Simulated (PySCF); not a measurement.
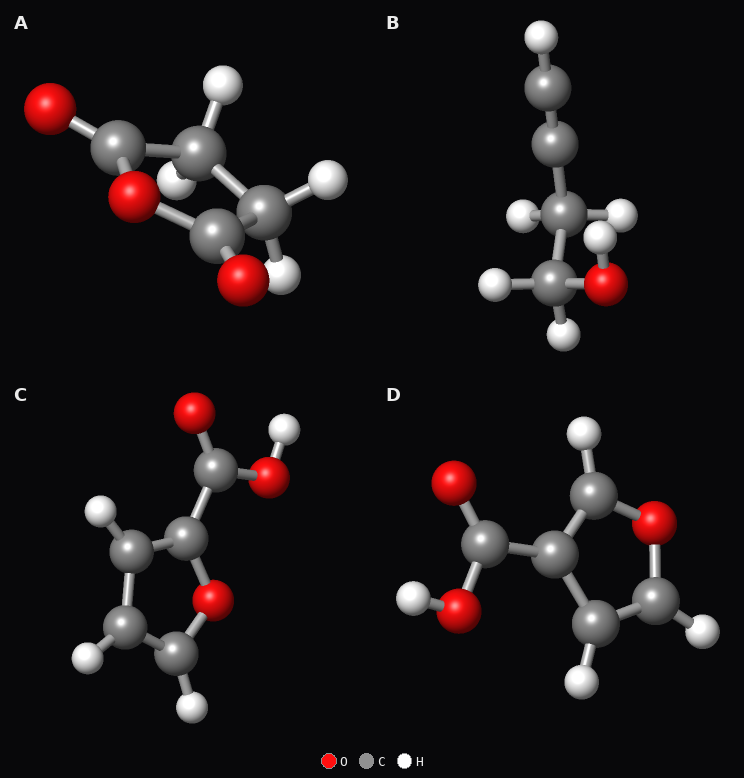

The picture comes from a calculation with PySCF.

Question: Match each picture to its SMILES.
(1) O=C(O)c1ccoc1
(2) O=C1CCC(=O)O1
(3) C#CCCO
(4) O=C(O)c1ccco1

Answer: A is (2), B is (3), C is (4), D is (1).

Time and hardware: 4 timed runs behind this (inputs of 11 to 12 atoms) took 20 to 57 s of wall time each, on one thread (processor not recorded).
